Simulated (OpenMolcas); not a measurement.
## Single-point calculation of SiO2

SiO2, computed with CASPT2/STO-3G (OpenMolcas 26.06).

The geometry comes from this level: PBE0-D4/def2-TZVP.

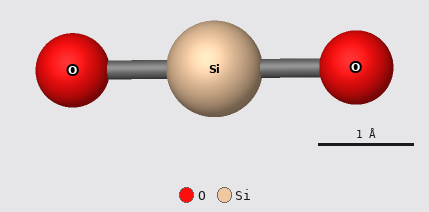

The structure (ball-and-stick view, seen on its broad side).

### The input
```
&GATEWAY
 BASLIB=$CurrDir
 COORD
 3
 bohr
 O      1.31851861     2.32360724     0.98031432
 Si    -0.00001890     0.00000000     0.00000000
 O     -1.31851861    -2.32362614    -0.98031432
 BASIS=STO-3G
 GROUP=NoSym

&SEWARD

&RASSCF
 FILEORB=$CurrDir/step2.RasOrb
 SPIN=1
 NACTEL=2 0 0
 INACTIVE=14
 RAS2=2
 ORBLISTING=Nothing

&CASPT2
 IMAGINARY=0.1
 FROZEN=7
```

Launch command:
```bash
export MOLCAS_MEM=1860
pymolcas step3.inp > step3.log
```

### Output
```
--- Start Module: gateway ---

                                              &GATEWAY

                       available to each process: 1.9 GB of memory, 1 thread

 Basis Set     1 Label: O.STO-3G
 Basis set is read from library:.
 basistype.tbl is not found

 Basis Set     2 Label: SI.STO-3G
 Basis set is read from library:.
 basistype.tbl is not found

 Basis Set     3 Label: O.STO-3G
 Basis set is read from library:.
 basistype.tbl is not found

++    Symmetry information:
      ---------------------

                    Character Table for C1

                             E
                    a        1  x, y, xy, Rz, z, xz, Ry, yz, Rx, I
--

++    Basis set information:
      ----------------------

      Basis set label: O.STO-3G.........

      Electronic valence basis set:
      ------------------
      Associated Effective Charge   8.000000 au
      Associated Actual Charge      8.000000 au
      Nuclear Model: Point charge

      Shell  nPrim  nBasis  Cartesian Spherical Contaminant
         s       6       2        X
         p       3       1        X

      Basis set label: SI.STO-3G.........

      Electronic valence basis set:
      ------------------
      Associated Effective Charge  14.000000 au
      Associated Actual Charge     14.000000 au
      Nuclear Model: Point charge

      Shell  nPrim  nBasis  Cartesian Spherical Contaminant
         s       9       3        X
         p       6       2        X

      Basis set label: O.STO-3G.........

      Electronic valence basis set:
      ------------------
      Associated Effective Charge   8.000000 au
      Associated Actual Charge      8.000000 au
      Nuclear Model: Point charge

      Shell  nPrim  nBasis  Cartesian Spherical Contaminant
         s       6       2        X
         p       3       1        X
--

++    Molecular structure info:
      -------------------------

                    ************************************************
                    **** Cartesian Coordinates / bohr, angstrom ****
                    ************************************************

     Center  Label                x              y              z                     x              y              z
        1      O1               1.318519       2.323607       0.980314              0.697730       1.229600       0.518760
        2      SI2             -0.000019       0.000000       0.000000             -0.000010       0.000000       0.000000
        3      O3              -1.318519      -2.323626      -0.980314             -0.697730      -1.229610      -0.518760

                    ***************************************
                    *    InterNuclear Distances / bohr    *
                    ***************************************

               1 O1            2 SI2           3 O3
    1 O1       0.000000
    2 SI2      2.845823        0.000000
    3 O3       5.691644        2.845821        0.000000

                    *******************************************
                    *    InterNuclear Distances / angstrom    *
                    *******************************************

               1 O1            2 SI2           3 O3
    1 O1       0.000000
    2 SI2      1.505945        0.000000
    3 O3       3.011888        1.505944        0.000000

                    **************************************
                    *    Valence Bond Angles / degree    *
                    **************************************
                          Atom centers                 Phi
                      1 O1       2 SI2      3 O3       180.00
--

            Nuclear Potential Energy             89.95643906 au

--- Stop Module: gateway /rc=_RC_ALL_IS_WELL_ ---

--- Start Module: seward ---

                                              &SEWARD

                       available to each process: 1.9 GB of memory, 1 thread

               SEWARD will generate:
                  Multipole Moment integrals up to order  2
                  Kinetic Energy integrals
                  Nuclear Attraction integrals (point charge)
                  One-Electron Hamiltonian integrals
                  Velocity integrals
                  Orbital angular momentum around ( -0.0000  -0.0000   0.0000 )
                  Velocity quadrupole around ( -0.0000  -0.0000   0.0000 )
                  Two-Electron Repulsion integrals

                   Integrals are discarded if absolute value <: 1.00E-14
                   Integral cutoff threshold is set to       <: 1.00E-16

            Nuclear Potential Energy             89.95643906 au

      Basis set specifications :
      Symmetry species         a
      Basis functions           19

--- Stop Module: seward /rc=_RC_ALL_IS_WELL_ ---

--- Start Module: rasscf ---

                                              &RASSCF

                       available to each process: 1.9 GB of memory, 1 thread

      Header of the ONEINT file:
      --------------------------

      OrdInt status: non-squared

      Cartesian coordinates in angstrom:
      -----------------------------------------------------
      No.  Label        X            Y            Z
      -----------------------------------------------------
       1   O1         0.69773000   1.22960000   0.51876000
       2   SI2       -0.00001000   0.00000000   0.00000000
       3   O3        -0.69773000  -1.22961000  -0.51876000
      -----------------------------------------------------
      Nuclear repulsion energy =   89.95643906

++    Wave function specifications:
      -----------------------------

      Number of closed shell electrons          28
      Number of electrons in active shells       2
      Max number of holes in RAS1 space          0
      Max nr of electrons in RAS3 space          0
      Number of inactive orbitals               14
      Number of active orbitals                  2
      Number of secondary orbitals               3
      Spin quantum number                      0.0
      State symmetry                             1
--

++    Orbital specifications:
      -----------------------

      Symmetry species                           1
                                                 a
      Frozen orbitals                            0
      Inactive orbitals                         14
      Active orbitals                            2
      RAS1 orbitals                              0
      RAS2 orbitals                              2
      RAS3 orbitals                              0
      Secondary orbitals                         3
      Deleted orbitals                           0
      Number of basis functions                 19
--

++    CI expansion specifications:
      ----------------------------

      Number of CSFs                             3
      Number of spin combinations                3
      Number of determinants                     4
      Number of root(s) required                 1
      Root chosen for geometry opt.              1
      CI root used                               1

      highest root included in the CI            1
      max. size of the explicit Hamiltonian      3
--

++    Optimization specifications:
      ----------------------------

      RASSCF algorithm: Conventional
      Maximum number of macro iterations       200
      Maximum number of SX iterations          100
      Threshold for RASSCF energy            1.000E-08
      Threshold for max MO rotation          1.000E-01
      Threshold for max BLB element          1.000E-04
      Level shift parameter                  5.000E-01
      Make Quasi-Newton update
--

      The MO-coefficients are taken from the file:
      step2.RasOrb
      Title: RASSCF average (pseudo-natural) orbitals

      Total molecular charge    0.00

      ************************************************************************************************************************
      *                                            Wave function control section                                             *
      ************************************************************************************************************************

                                         RASSCF iterations: Energy and convergence statistics
                                         ----------------------------------------------------

          iter iter root      energy       change     param      element    value   shift minimum  type update hh:mm:ss
 Nr of preliminary CI iterations:   1
        1   1    3    1  -433.15530720    0.00E+00   7.42E-04   12  16 1 -9.45E-04*  0.00   0.00    SX    NO    0:00:00
        2   1    2    1  -433.15530837   -1.17E-06* -2.94E-04   11  18 1  4.19E-04*  0.00   0.00    SX    NO    0:00:00
        3   1    2    1  -433.15530883   -4.59E-07*  2.81E-04   12  16 1 -3.58E-04*  0.00   0.00    SX    NO    0:00:00
        4   1    2    1  -433.15530902   -1.93E-07*  1.30E-04   11  18 1  1.67E-04*  0.00   0.00    SX    NO    0:00:00
        5   1    2    1  -433.15530911   -8.74E-08*  3.65E-04   12  16 1 -1.53E-04*  0.00   1.66    QN   YES    0:00:00
        6   1    2    1  -433.15530917   -6.54E-08* -6.08E-05   13  17 1 -4.57E-05   0.00   0.84    QN   YES    0:00:00
        7   1    2    1  -433.15530918   -2.22E-09  -3.84E-05   13  17 1  3.14E-05   0.00   0.61    QN   YES    0:00:00
      Convergence after  7 iterations
        8   1    2    1  -433.15530918   -1.18E-09  -3.84E-05   13  17 1 -1.19E-05   0.00   0.61    QN   YES    0:00:00

      ************************************************************************************************************************
                                                      Wave function printout:
                       occupation of active orbitals, and spin coupling of open shells (u,d: Spin up or down)
      ************************************************************************************************************************

      Note: transformation to natural orbitals
      has been made, which may change the order of the CSFs.

      printout of CI-coefficients larger than  0.05 for root  1
      energy=    -433.155309
      conf/sym  11     Coeff  Weight
             1  20   0.98516 0.97054
             3  02  -0.17163 0.02946

      Natural orbitals and occupation numbers for root  1
      sym 1:   1.941085   0.058915

      ************************************************************************************************************************
      *                                                    Final results                                                     *
      ************************************************************************************************************************

++    Final optimization conditions:
      ------------------------------

      Average CI energy                            -433.15530918
      RASSCF energy for state  1                   -433.15530918
      Super-CI energy                                -0.00000000
      RASSCF energy change                           -0.00000000
      Max change in MO coefficients               3.657E-05
      Max non-diagonal density matrix element    -3.841E-05
      Maximum BLB matrix element                 -1.189E-05
      (orbital pair  13,  17 in symmetry   1)
      Norm of electronic gradient            1.362E-05
--

      Final state energy(ies):
      ------------------------

::    RASSCF root number  1 Total energy:   -433.15530918
      Von Neumann Entropy (Root   1) =  0.19166

      Mulliken population analysis for root number:  1
      -----------------------------------------------

++    Molecular charges:
      ------------------

      Mulliken charges per centre
      ---------------------------

                O1      SI2     O3
      Total    8.4411 13.1178  8.4411

      N-E     -0.4411  0.8822 -0.4411

      Total electronic charge=   30.000000

      Total            charge=   -0.000000
--

      Expectation values of various properties for root number:  1
      -----------------------------------------------------------

++    Molecular properties:
      ---------------------

      Charge (e):
                      =   -0.0000
      Dipole Moment (debye):
      Origin of the operator (angstrom)=   -0.0000   -0.0000    0.0000
                   X=  1.3217E-03               Y= -7.0004E-04               Z= -1.5309E-05           Total=  1.4957E-03
      Quadrupole Moment (debye*angstrom):
      Origin of the operator (angstrom)=   -0.0000   -0.0000    0.0000
                  XX= -1.9600E+01              XY= -4.2385E+00              XZ= -1.8583E+00              YY= -2.4658E+01
                  YZ= -3.2909E+00              ZZ= -1.8152E+01
      In traceless form (debye*angstrom)
                  XX=  1.8044E+00              XY= -6.3577E+00              XZ= -2.7875E+00              YY= -5.7820E+00
                  YZ= -4.9364E+00              ZZ=  3.9776E+00
--

      Average orbitals are written to the RASORB file
      Natural orbitals for root   1 are written to the RASORB.1 file
      Spin density orbitals for root   1 are written to the SPDORB.1 file

--- Stop Module: rasscf /rc=_RC_ALL_IS_WELL_ ---

--- Start Module: caspt2 ---

                                              &CASPT2

                       available to each process: 1.9 GB of memory, 1 thread

 ###############################################################################
 ###    WARNING: User changed nr of frozen orbitals.                         ###
 ###############################################################################

++    Wave function specifications:
      -----------------------------

      Number of closed shell electrons          14
      Number of electrons in active shells       2
      Max number of holes in RAS1 space          0
      Max number of electrons in RAS3 space      0
      Number of inactive orbitals                7
      Number of active orbitals                  2
      Number of secondary orbitals               3
      Spin quantum number                      0.0
      State symmetry                             1
      Number of CSFs                             3
      Number of CASSCF root(s) available         1
      CASPT2 state passed to geometry opt.       1
      A file JOBMIX will be created
      This is a CASSCF or RASSCF reference function
--

++    Orbital specifications:
      -----------------------

      Symmetry species                           1
                                                 a
      Frozen orbitals                            7
      Inactive orbitals                          7
      Active orbitals                            2
      Secondary orbitals                         3
      Deleted orbitals                           0
      Number of basis functions                 19
--

++    CASPT2 specifications:
      ----------------------

      Type of calculation                        SS-CASPT2
      Fock operator                              state-specific
      IPEA shift                                 0.25
      Real shift                                 0.00
      Imaginary shift                            0.10
      The input orbitals will be transformed to quasi-canonical
--

--------------------------------------------------------------------------------
 Estimated memory requirements:
  POLY3 :                   250070
  RHS:                      250660
  SIGMA :                   250672
  PRPCTL:                        0
 Available workspace:    232491462

++ CASPT2 computation for group   1

********************************************************************************
 Multi-State initialization phase begins for group   1
--------------------------------------------------------------------------------
********************************************************************************
 Compute H0 matrices for state    1
--------------------------------------------------------------------------------
--------------------------------------------------------------------------------
 H0 matrices have been computed.

********************************************************************************
  CASPT2 EQUATION SOLUTION
--------------------------------------------------------------------------------

  Total nr of CASPT2 parameters:
   Before reduction:        1025
   After  reduction:         789

 Variance of |WF0>:       0.2820255120

 The contributions to the second order correlation energy in atomic units.
-----------------------------------------------------------------------------------------------------------------------------
  IT.      VJTU        VJTI        ATVX        AIVX        VJAI        BVAT        BJAT        BJAI        TOTAL       RNORM
-----------------------------------------------------------------------------------------------------------------------------
   1     0.000000   -0.003555    0.000000   -0.047650   -0.032276   -0.000117   -0.000268   -0.089102   -0.172968    0.000323
   2     0.000000   -0.003559    0.000000   -0.047666   -0.032315   -0.000117   -0.000268   -0.089102   -0.173026    0.000006
-----------------------------------------------------------------------------------------------------------------------------

  FINAL CASPT2 RESULT:

      Reference energy:        -433.1553091766
      E2 (Non-variational):      -0.1730258271
      Shift correction:          -0.0008216914
      E2 (Variational):          -0.1738475185
      Total energy:            -433.3291566951
      Residual norm:              0.0000001326
      Reference weight:           0.89621

      Contributions to the CASPT2 correlation energy
      Active & Virtual Only:         -0.0001169147
      One Inactive Excited:          -0.0479332534
      Two Inactive Excited:          -0.1249756590

++ Denominators, etc.
--------------------------------------------------------------------------------------------------------------
 Report on small energy denominators, large coefficients, and large energy contributions.
CASE  SYMM ACTIVE-MIX  NON-ACTIVE INDICES          DENOMINATOR     RHS VALUE       COEFFICIENT     CONTRIBUTION
VJTIP    1  Mu1.0001  In1.012 In1.012               1.47216103      0.05855074     -0.03965568     -0.00232187
AIVX     1  Mu1.0002  In1.013 Se1.017               1.25500531      0.13781158     -0.10961696     -0.01510649
AIVX     1  Mu1.0003  In1.013 Se1.017               1.38249444      0.09157065     -0.06612259     -0.00605489
AIVX     1  Mu1.0002  In1.014 Se1.018               1.19865336     -0.13036384      0.10853692     -0.01414929
AIVX     1  Mu1.0003  In1.014 Se1.018               1.32614249     -0.09284253      0.06985116     -0.00648516
VJAIP    1  Mu1.0001  Se1.017 In1.012 In1.010       1.45776233      0.09198227     -0.06295129     -0.00579040
VJAIP    1  Mu1.0001  Se1.018 In1.012 In1.011       1.37754252     -0.07993540      0.05793195     -0.00463081
VJAIP    1  Mu1.0001  Se1.019 In1.013 In1.012       2.03025608     -0.05741980      0.02826518     -0.00162298
VJAIM    1  Mu1.0001  Se1.017 In1.012 In1.010       1.45776233     -0.07717023      0.05294683     -0.00408592
VJAIM    1  Mu1.0001  Se1.018 In1.012 In1.011       1.37754252      0.10278295     -0.07458346     -0.00766591
VJAIM    1  Mu1.0001  Se1.019 In1.013 In1.012       2.03025608     -0.08068663      0.03973526     -0.00320610
BJAIP    1  Se1.017 In1.010 Se1.017 In1.010         1.58657131      0.07452896     -0.04678898     -0.00348713
BJAIP    1  Se1.018 In1.010 Se1.018 In1.010         1.59383668      0.04572779     -0.02857789     -0.00130680
BJAIP    1  Se1.017 In1.010 Se1.018 In1.011         1.50635149     -0.08601516      0.05685111     -0.00489006
BJAIP    1  Se1.018 In1.011 Se1.018 In1.011         1.42613168      0.08556561     -0.05970485     -0.00510868
BJAIP    1  Se1.017 In1.010 Se1.019 In1.013         2.15906505     -0.08692248      0.04017313     -0.00349195
BJAIP    1  Se1.018 In1.011 Se1.019 In1.013         2.07884524      0.05456118     -0.02618532     -0.00142870
BJAIP    1  Se1.017 In1.013 Se1.017 In1.013         1.31856291      0.11298106     -0.08519499     -0.00962542
BJAIP    1  Se1.017 In1.013 Se1.018 In1.014         1.26221096     -0.09414862      0.07412498     -0.00697876
BJAIP    1  Se1.018 In1.014 Se1.018 In1.014         1.20585901      0.10225506     -0.08421933     -0.00861185
BJAIM    1  Se1.017 In1.010 Se1.017 In1.011         1.50635149     -0.07524894      0.04973526     -0.00374253
BJAIM    1  Se1.018 In1.011 Se1.018 In1.013         2.07884524      0.07721186     -0.03705596     -0.00286116
BJAIM    1  Se1.017 In1.013 Se1.017 In1.014         1.26221096     -0.14684866      0.11561671     -0.01697816
--

   (Skipping property calculation,
    use PROP keyword to activate)
--

  Total CASPT2 energies:
::    CASPT2 Root  1     Total energy:   -433.32915670

  A NEW JOBIPH FILE NAMED 'JOBMIX' IS PREPARED.
********************************************************************************
--- Stop Module: caspt2 /rc=_RC_ALL_IS_WELL_ ---

.##################.
.# Happy landing! #.
.##################.

    Timing: Wall=1.59 User=1.15 System=0.35
```

### Results in brief

| quantity | value |
| --- | --- |
| outcome | converged |
| total energy | −433.329157 hartree |
| CASSCF energy | −433.155309 hartree |
| basis functions | 19 |
| hardware | 1 thread of Intel Xeon (Sapphire Rapids), 192 GiB of memory available, shared host |
| wall time | 1.9 s |
| peak memory | 0.37 GiB |
